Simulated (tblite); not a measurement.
# Run report: C₄H₁₀N₃PSi, saddle-point search

The run: saddle-point search of C₄H₁₀N₃PSi, SMILES Cc1ncnn1[Si@H](C)P. Method and program: GFN2-xTB saddle search (eigenvector following) and harmonic vibrations, gas phase (tblite 0.8.0).

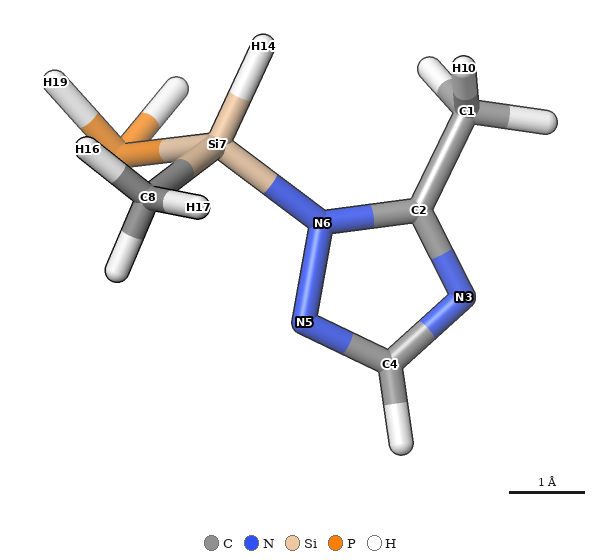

Figure 1. The structure as given in the input (stick view, seen at a tilt; atoms are numbered from 1 in the order of the input).

### The input
```
{"job": {"xc": "GFN2-xTB", "basis": "xTB", "kind": "saddle"}, "charge": 0, "multiplicity": 1}
C      1.642695     1.286943     1.531108
C      1.652285     0.399774     0.346986
N      2.715605     0.031303    -0.325493
C      2.219434    -0.759400    -1.302131
N      0.922465    -0.895042    -1.262200
N      0.539688    -0.151548    -0.197604
Si    -1.196426    -0.082689     0.106785
C     -1.866345    -1.842178    -0.099992
P     -2.056756     1.243874    -1.484533
H      1.232514     0.764605     2.393677
H      1.033991     2.168877     1.338837
H      2.661933     1.592720     1.747682
H      2.835755    -1.233482    -2.037921
H     -1.284207     0.393655     1.497465
H     -1.763118    -2.158207    -1.134468
H     -2.916715    -1.897714     0.168309
H     -1.318913    -2.547462     0.517362
H     -1.721820     2.439090    -0.862529
H     -3.332064     1.246882    -0.941341
```

The first line tells a small driver script what to run in tblite; the rest is the geometry in Å.

Launch command:
```bash
OMP_NUM_THREADS=1 python <driver script> task.json out
```

### The program's output
```
step      E/eV     max force
  0    -726.57972   0.0183
  1    -726.58062   0.1170
  2    -726.58076   0.0251
  3    -726.58116   0.0105
  4    -726.58153   0.0322
  5    -726.58136   0.0075
  6    -726.58169   0.0122
  7    -726.58196   0.0260
  8    -726.58221   0.0300
  9    -726.58238   0.0210
 10    -726.58220   0.0733
 11    -726.58244   0.0098
 12    -726.58245   0.0071
 13    -726.58245   0.0014
lowest wavenumbers (cm-1): -20.8 60.4 88.0 95.4 106.3 113.1
```

### Trajectory as extended XYZ (Å, eV, eV/Å), 12 frames, from step=0 to step=13
```
19
Properties=species:S:1:pos:R:3:forces:R:3 step=0 energy=-726.57972
C     1.6427    1.2869    1.5311   -0.0060   0.0000  -0.0030
C     1.6523    0.3998    0.3470   -0.0100   0.0090   0.0100
N     2.7156    0.0313   -0.3255    0.0070  -0.0040  -0.0030
C     2.2194   -0.7594   -1.3021   -0.0040  -0.0020   0.0070
N     0.9225   -0.8950   -1.2622    0.0090   0.0060  -0.0070
N     0.5397   -0.1515   -0.1976   -0.0040  -0.0070  -0.0030
Si   -1.1964   -0.0827    0.1068    0.0020   0.0060   0.0020
C    -1.8663   -1.8422   -0.1000    0.0050   0.0020   0.0000
P    -2.0568    1.2439   -1.4845    0.0040   0.0010   0.0030
H     1.2325    0.7646    2.3937    0.0010  -0.0030   0.0020
H     1.0340    2.1689    1.3388   -0.0030   0.0070   0.0000
H     2.6619    1.5927    1.7477   -0.0010  -0.0030  -0.0090
H     2.8358   -1.2335   -2.0379    0.0020  -0.0010  -0.0060
H    -1.2842    0.3937    1.4975   -0.0020   0.0020  -0.0010
H    -1.7631   -2.1582   -1.1345    0.0040  -0.0070   0.0030
H    -2.9167   -1.8977    0.1683    0.0070  -0.0040  -0.0020
H    -1.3189   -2.5475    0.5174   -0.0150  -0.0100   0.0030
H    -1.7218    2.4391   -0.8625   -0.0010   0.0040  -0.0010
H    -3.3321    1.2469   -0.9413    0.0060   0.0060   0.0060
19
Properties=species:S:1:pos:R:3:forces:R:3 step=1 energy=-726.58062
C     1.6418    1.2697    1.5414   -0.0050  -0.0010  -0.0030
C     1.6485    0.3988    0.3451   -0.0030   0.0030   0.0020
N     2.7107    0.0413   -0.3356    0.0010  -0.0020  -0.0020
C     2.2129   -0.7359   -1.3222   -0.0010   0.0020   0.0060
N     0.9162   -0.8737   -1.2809    0.0030   0.0060   0.0020
N     0.5354   -0.1465   -0.2042    0.0010  -0.0050  -0.0040
Si   -1.2000   -0.0824    0.1053    0.0010  -0.0010   0.0010
C    -1.8633   -1.8471   -0.0810   -0.0110  -0.0790  -0.0120
P    -2.0655    1.2269   -1.4972   -0.0080   0.0140   0.0160
H     1.2381    0.7342    2.3990    0.0020   0.0000  -0.0020
H     1.0298    2.1528    1.3646    0.0000  -0.0010   0.0000
H     2.6616    1.5750    1.7560   -0.0010  -0.0010  -0.0040
H     2.8276   -1.1982   -2.0672   -0.0010   0.0020   0.0000
H    -1.2869    0.4084    1.4910   -0.0010   0.0010  -0.0020
H    -1.6862   -2.2033   -1.0958   -0.0220   0.0250   0.1100
H    -2.9335   -1.8862    0.1128    0.0990  -0.0130  -0.0220
H    -1.3668   -2.5329    0.6039   -0.0670   0.0610  -0.0740
H    -1.6913    2.4285   -0.9080   -0.0040  -0.0140  -0.0080
H    -3.3291    1.2706   -0.9270    0.0180   0.0040  -0.0030
19
Properties=species:S:1:pos:R:3:forces:R:3 step=2 energy=-726.58076
C     1.6352    1.2863    1.5289   -0.0010   0.0010   0.0000
C     1.6479    0.4006    0.3440   -0.0030   0.0030   0.0030
N     2.7130    0.0377   -0.3291    0.0020   0.0000  -0.0010
C     2.2200   -0.7536   -1.3069   -0.0020  -0.0010   0.0010
N     0.9237   -0.8946   -1.2673    0.0030   0.0000  -0.0030
N     0.5378   -0.1551   -0.2011   -0.0010  -0.0020   0.0000
Si   -1.1976   -0.0886    0.1071    0.0000   0.0020   0.0010
C    -1.8668   -1.8489   -0.0963    0.0030   0.0160   0.0030
P    -2.0585    1.2417   -1.4808   -0.0030   0.0040   0.0040
H     1.2340    0.7592    2.3929    0.0010   0.0000   0.0010
H     1.0183    2.1635    1.3407   -0.0020   0.0020   0.0000
H     2.6531    1.6000    1.7404   -0.0020   0.0000  -0.0030
H     2.8380   -1.2232   -2.0443    0.0010  -0.0010  -0.0030
H    -1.2840    0.3891    1.4974   -0.0010   0.0000   0.0010
H    -1.7345   -2.1791   -1.1222    0.0080  -0.0090  -0.0220
H    -2.9242   -1.8976    0.1413   -0.0170   0.0010   0.0010
H    -1.3430   -2.5490    0.5459    0.0070  -0.0160   0.0180
H    -1.6885    2.4352   -0.8748    0.0010  -0.0020  -0.0020
H    -3.3239    1.2765   -0.9158    0.0060   0.0030   0.0020
19
Properties=species:S:1:pos:R:3:forces:R:3 step=3 energy=-726.58116
C     1.6359    1.2742    1.5378   -0.0020  -0.0010  -0.0010
C     1.6464    0.3996    0.3445    0.0000   0.0000   0.0000
N     2.7105    0.0425   -0.3334    0.0000   0.0000   0.0000
C     2.2160   -0.7389   -1.3183    0.0000   0.0010   0.0010
N     0.9196   -0.8795   -1.2787    0.0000   0.0010   0.0010
N     0.5355   -0.1502   -0.2046    0.0000  -0.0020  -0.0010
Si   -1.1999   -0.0864    0.1050    0.0000  -0.0010   0.0010
C    -1.8649   -1.8501   -0.0837    0.0040  -0.0020  -0.0010
P    -2.0627    1.2298   -1.4934   -0.0050   0.0060   0.0070
H     1.2360    0.7392    2.3976    0.0010   0.0000  -0.0010
H     1.0194    2.1537    1.3590   -0.0010   0.0000   0.0000
H     2.6545    1.5850    1.7501    0.0010   0.0010  -0.0010
H     2.8328   -1.2016   -2.0612   -0.0010   0.0010   0.0000
H    -1.2865    0.4019    1.4915    0.0000  -0.0010   0.0000
H    -1.7094   -2.1976   -1.1015    0.0030  -0.0010   0.0040
H    -2.9280   -1.8938    0.1307   -0.0020  -0.0010  -0.0040
H    -1.3567   -2.5405    0.5825   -0.0050   0.0020   0.0010
H    -1.6758    2.4281   -0.9069    0.0000  -0.0060  -0.0030
H    -3.3225    1.2846   -0.9170    0.0070   0.0030   0.0000
19
Properties=species:S:1:pos:R:3:forces:R:3 step=4 energy=-726.58153
C     1.6380    1.2569    1.5513   -0.0040  -0.0020  -0.0040
C     1.6443    0.3985    0.3460    0.0010  -0.0010  -0.0020
N     2.7064    0.0498   -0.3397   -0.0030  -0.0010  -0.0020
C     2.2088   -0.7178   -1.3340    0.0010   0.0040   0.0050
N     0.9123   -0.8577   -1.2929    0.0000   0.0060   0.0080
N     0.5316   -0.1429   -0.2078    0.0020  -0.0030  -0.0040
Si   -1.2038   -0.0831    0.1027   -0.0010  -0.0020  -0.0010
C    -1.8621   -1.8516   -0.0662    0.0030  -0.0200  -0.0060
P    -2.0692    1.2104   -1.5126   -0.0110   0.0180   0.0210
H     1.2420    0.7098    2.4055    0.0020   0.0030  -0.0050
H     1.0201    2.1385    1.3871    0.0020  -0.0060   0.0010
H     2.6572    1.5655    1.7637   -0.0010   0.0000  -0.0010
H     2.8233   -1.1708   -2.0849   -0.0020   0.0030   0.0040
H    -1.2914    0.4204    1.4839    0.0000  -0.0020  -0.0020
H    -1.6784   -2.2201   -1.0728   -0.0030   0.0080   0.0310
H    -2.9313   -1.8914    0.1196    0.0180  -0.0040  -0.0070
H    -1.3721   -2.5280    0.6288   -0.0180   0.0180  -0.0180
H    -1.6553    2.4158   -0.9575   -0.0050  -0.0210  -0.0090
H    -3.3205    1.2977   -0.9202    0.0180   0.0020  -0.0070
19
Properties=species:S:1:pos:R:3:forces:R:3 step=5 energy=-726.58136
C     1.6370    1.2671    1.5429   -0.0020   0.0020   0.0030
C     1.6459    0.3988    0.3450   -0.0010   0.0010   0.0010
N     2.7093    0.0448   -0.3357    0.0010   0.0010   0.0000
C     2.2136   -0.7315   -1.3240    0.0000   0.0000  -0.0010
N     0.9171   -0.8717   -1.2838    0.0000  -0.0010  -0.0010
N     0.5343   -0.1478   -0.2058   -0.0010   0.0000   0.0000
Si   -1.2010   -0.0845    0.1041    0.0000  -0.0010   0.0010
C    -1.8644   -1.8496   -0.0770    0.0000  -0.0020  -0.0010
P    -2.0636    1.2238   -1.5007    0.0020  -0.0060  -0.0040
H     1.2470    0.7243    2.4025    0.0020   0.0030  -0.0040
H     1.0126    2.1429    1.3731    0.0020  -0.0030   0.0010
H     2.6548    1.5841    1.7500   -0.0030   0.0010   0.0000
H     2.8294   -1.1906   -2.0698    0.0000   0.0000  -0.0010
H    -1.2879    0.4096    1.4885    0.0000  -0.0010   0.0010
H    -1.6958   -2.2060   -1.0896    0.0030  -0.0020   0.0020
H    -2.9304   -1.8909    0.1237    0.0010   0.0000  -0.0040
H    -1.3657   -2.5343    0.6020   -0.0040   0.0020   0.0010
H    -1.6710    2.4239   -0.9234    0.0050   0.0050   0.0020
H    -3.3212    1.2874   -0.9220   -0.0040   0.0030   0.0050
19
Properties=species:S:1:pos:R:3:forces:R:3 step=7 energy=-726.58196
C     1.6372    1.2561    1.5505   -0.0010   0.0000   0.0000
C     1.6430    0.3990    0.3444    0.0000   0.0000  -0.0010
N     2.7047    0.0530   -0.3432   -0.0010   0.0000   0.0000
C     2.2069   -0.7145   -1.3372    0.0000   0.0010   0.0010
N     0.9108   -0.8569   -1.2942    0.0000   0.0010   0.0010
N     0.5305   -0.1439   -0.2079    0.0010  -0.0010  -0.0010
Si   -1.2047   -0.0852    0.1045    0.0000  -0.0010   0.0000
C    -1.8620   -1.8538   -0.0651   -0.0040  -0.0180  -0.0030
P    -2.0725    1.2081   -1.5094   -0.0050   0.0090   0.0080
H     1.2485    0.7057    2.4057    0.0010   0.0010  -0.0010
H     1.0133    2.1340    1.3901    0.0000  -0.0020   0.0000
H     2.6556    1.5704    1.7585   -0.0010   0.0010  -0.0010
H     2.8210   -1.1656   -2.0895   -0.0010   0.0010   0.0010
H    -1.2913    0.4180    1.4857    0.0000  -0.0010   0.0000
H    -1.6471   -2.2334   -1.0612   -0.0040   0.0060   0.0250
H    -2.9368   -1.8891    0.0869    0.0220  -0.0030  -0.0060
H    -1.3966   -2.5234    0.6527   -0.0140   0.0140  -0.0160
H    -1.6430    2.4115   -0.9637   -0.0010  -0.0090  -0.0040
H    -3.3175    1.3099   -0.9076    0.0090   0.0020  -0.0020
19
Properties=species:S:1:pos:R:3:forces:R:3 step=8 energy=-726.58221
C     1.6337    1.2568    1.5495   -0.0010   0.0010   0.0010
C     1.6403    0.4005    0.3430    0.0000   0.0000   0.0000
N     2.7017    0.0590   -0.3472   -0.0010   0.0010   0.0010
C     2.2046   -0.7099   -1.3404   -0.0010   0.0000   0.0000
N     0.9091   -0.8575   -1.2944    0.0000  -0.0010  -0.0010
N     0.5286   -0.1466   -0.2069    0.0020  -0.0010   0.0000
Si   -1.2065   -0.0899    0.1068    0.0000   0.0000   0.0010
C    -1.8626   -1.8588   -0.0639   -0.0080  -0.0190  -0.0030
P    -2.0744    1.2036   -1.5068   -0.0130   0.0210   0.0170
H     1.2521    0.7033    2.4059    0.0010   0.0010  -0.0010
H     1.0035    2.1306    1.3924    0.0000  -0.0010   0.0000
H     2.6509    1.5775    1.7536   -0.0010   0.0010   0.0000
H     2.8187   -1.1581   -2.0944   -0.0010   0.0000   0.0000
H    -1.2926    0.4128    1.4881    0.0000   0.0000   0.0000
H    -1.6279   -2.2451   -1.0528   -0.0060   0.0060   0.0250
H    -2.9405   -1.8917    0.0664    0.0270  -0.0020  -0.0050
H    -1.4131   -2.5241    0.6679   -0.0140   0.0130  -0.0180
H    -1.6158    2.4044   -0.9776   -0.0060  -0.0190  -0.0080
H    -3.3099    1.3332   -0.8893    0.0200   0.0000  -0.0080
19
Properties=species:S:1:pos:R:3:forces:R:3 step=9 energy=-726.58238
C     1.6303    1.2562    1.5499   -0.0010   0.0020   0.0020
C     1.6375    0.4017    0.3420    0.0010   0.0000  -0.0010
N     2.6986    0.0658   -0.3516   -0.0020   0.0000   0.0010
C     2.2021   -0.7039   -1.3446   -0.0020   0.0000   0.0000
N     0.9073   -0.8571   -1.2952    0.0010   0.0000   0.0000
N     0.5267   -0.1495   -0.2056    0.0030   0.0000  -0.0010
Si   -1.2083   -0.0943    0.1088    0.0000   0.0000   0.0010
C    -1.8640   -1.8634   -0.0610   -0.0010  -0.0060   0.0000
P    -2.0732    1.1993   -1.5064   -0.0100   0.0140   0.0120
H     1.2592    0.6977    2.4078    0.0020   0.0030  -0.0040
H     0.9908    2.1244    1.3980    0.0030  -0.0040   0.0010
H     2.6458    1.5861    1.7484   -0.0030  -0.0010   0.0000
H     2.8160   -1.1483   -2.1010   -0.0010   0.0000   0.0010
H    -1.2944    0.4090    1.4899    0.0000   0.0000   0.0000
H    -1.6151   -2.2560   -1.0434   -0.0010   0.0020   0.0070
H    -2.9431   -1.8942    0.0531    0.0070  -0.0010  -0.0020
H    -1.4270   -2.5247    0.6812   -0.0040   0.0050  -0.0060
H    -1.5893    2.3964   -0.9923   -0.0050  -0.0130  -0.0050
H    -3.2998    1.3548   -0.8781    0.0140  -0.0010  -0.0060
19
Properties=species:S:1:pos:R:3:forces:R:3 step=10 energy=-726.58220
C     1.6340    1.2452    1.5576   -0.0020  -0.0030  -0.0050
C     1.6374    0.4007    0.3426    0.0020  -0.0010  -0.0010
N     2.6965    0.0691   -0.3560    0.0010   0.0000   0.0000
C     2.1972   -0.6915   -1.3546    0.0030   0.0020   0.0030
N     0.9023   -0.8433   -1.3040   -0.0030   0.0030   0.0050
N     0.5249   -0.1443   -0.2075   -0.0010  -0.0020  -0.0030
Si   -1.2100   -0.0908    0.1081    0.0010  -0.0020  -0.0020
C    -1.8618   -1.8626   -0.0508   -0.0080  -0.0490  -0.0080
P    -2.0781    1.1896   -1.5158    0.0090  -0.0180  -0.0100
H     1.2625    0.6808    2.4113   -0.0010  -0.0010   0.0000
H     0.9969    2.1163    1.4138   -0.0010   0.0000  -0.0010
H     2.6504    1.5707    1.7576    0.0040   0.0010   0.0000
H     2.8089   -1.1304   -2.1160   -0.0010   0.0010   0.0030
H    -1.2962    0.4211    1.4860    0.0000   0.0000  -0.0010
H    -1.5822   -2.2722   -1.0200   -0.0220   0.0230   0.0660
H    -2.9457   -1.8896    0.0300    0.0610  -0.0080  -0.0050
H    -1.4484   -2.5122    0.7175   -0.0320   0.0380  -0.0530
H    -1.5887    2.3886   -1.0158    0.0060   0.0130   0.0050
H    -3.2998    1.3548   -0.8840   -0.0160   0.0030   0.0080
19
Properties=species:S:1:pos:R:3:forces:R:3 step=11 energy=-726.58244
C     1.6313    1.2528    1.5522    0.0000   0.0010   0.0010
C     1.6372    0.4016    0.3421    0.0000   0.0000   0.0000
N     2.6977    0.0668   -0.3529   -0.0010   0.0000   0.0000
C     2.2003   -0.6998   -1.3478   -0.0010   0.0000   0.0000
N     0.9055   -0.8522   -1.2984    0.0010   0.0000   0.0000
N     0.5258   -0.1473   -0.2066    0.0010   0.0000   0.0000
Si   -1.2092   -0.0934    0.1086    0.0000   0.0000   0.0000
C    -1.8627   -1.8636   -0.0580   -0.0010  -0.0050  -0.0010
P    -2.0775    1.1951   -1.5087   -0.0050   0.0060   0.0060
H     1.2581    0.6930    2.4083    0.0010   0.0010  -0.0020
H     0.9943    2.1230    1.4023    0.0010  -0.0020   0.0000
H     2.6474    1.5795    1.7524   -0.0020   0.0000   0.0000
H     2.8135   -1.1425   -2.1056    0.0000   0.0000   0.0010
H    -1.2949    0.4125    1.4888    0.0000   0.0000   0.0000
H    -1.6012   -2.2622   -1.0347   -0.0010   0.0020   0.0060
H    -2.9432   -1.8937    0.0422    0.0060  -0.0010  -0.0010
H    -1.4355   -2.5203    0.6939   -0.0030   0.0040  -0.0050
H    -1.5869    2.3926   -1.0032   -0.0020  -0.0060  -0.0020
H    -3.3000    1.3582   -0.8751    0.0060   0.0000  -0.0030
19
Properties=species:S:1:pos:R:3:forces:R:3 step=13 energy=-726.58245
C     1.6331    1.2423    1.5603    0.0000   0.0000   0.0000
C     1.6361    0.4009    0.3433    0.0000   0.0000   0.0000
N     2.6954    0.0707   -0.3559    0.0000   0.0000   0.0000
C     2.1959   -0.6871   -1.3564    0.0000   0.0000   0.0000
N     0.9009   -0.8384   -1.3066    0.0000   0.0000   0.0010
N     0.5235   -0.1421   -0.2086    0.0000   0.0000   0.0000
Si   -1.2115   -0.0910    0.1073    0.0000   0.0000   0.0000
C    -1.8606   -1.8639   -0.0479    0.0010   0.0010   0.0000
P    -2.0833    1.1830   -1.5194    0.0000   0.0010   0.0010
H     1.2586    0.6766    2.4119    0.0000   0.0000   0.0000
H     0.9984    2.1154    1.4178    0.0000   0.0000   0.0000
H     2.6501    1.5647    1.7627    0.0000   0.0000   0.0000
H     2.8076   -1.1243   -2.1186    0.0000   0.0000   0.0000
H    -1.2977    0.4238    1.4841    0.0000   0.0000   0.0000
H    -1.5852   -2.2729   -1.0162    0.0000   0.0000   0.0000
H    -2.9422   -1.8943    0.0373   -0.0010   0.0000   0.0000
H    -1.4437   -2.5117    0.7171    0.0000   0.0000   0.0000
H    -1.5773    2.3824   -1.0348    0.0000  -0.0010   0.0000
H    -3.2982    1.3659   -0.8774    0.0010   0.0000   0.0000
```

### Key numbers

| quantity | value |
| --- | --- |
| outcome | converged |
| total energy | −726.5825 eV |
| point group | C1 |
| hardware | 1 CPU thread, shared host |
| wall time | 12 s |
| peak memory | 0.2 GiB |

Hardware: one thread of Arm Neoverse N1. The machine was shared with other jobs.
